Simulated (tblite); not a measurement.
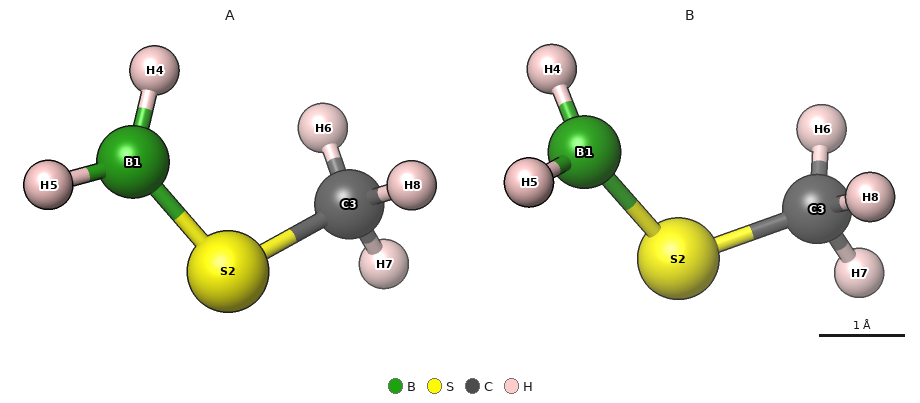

Two geometries of CH5BS, drawn at one scale. One is the start of a relaxation, the other its converged end. A ball-and-stick model, seen at a tilt.

Method: GFN2-xTB geometry optimisation, gas phase (tblite 0.8.0). 

Question: Which of the two is the end point?

Answer: Structure A is the relaxed one. The energy falls by 19.1 kcal/mol in 38 geometry steps. H4 moves most after the best rigid fit: 0.75 Å. By element the largest moves are H 0.75 Å, S 0.52 Å, B 0.17 Å, C 0.11 Å. Near-neighbour distances that change, for instance: B1–S2 1.876 → 1.743 Å, S2–C3 1.781 → 1.832 Å, C3–H7 1.123 → 1.085 Å, C3–H8 1.113 → 1.086 Å. Bond angles that change, for instance: B1–S2–C3 114.1° → 104.6°, H4–B1–H5 114.5° → 122.7°, H6–C3–H7 104.5° → 110.5°. Groups turn about B1–S2 by about 55°, S2–C3 by about 25°.

The GFN2-xTB geometry optimisation behind this (8 atoms in its input) needed 0.18 s on one thread of Arm Neoverse N1, with a peak memory of 0.18 GiB. The host was shared with other jobs.
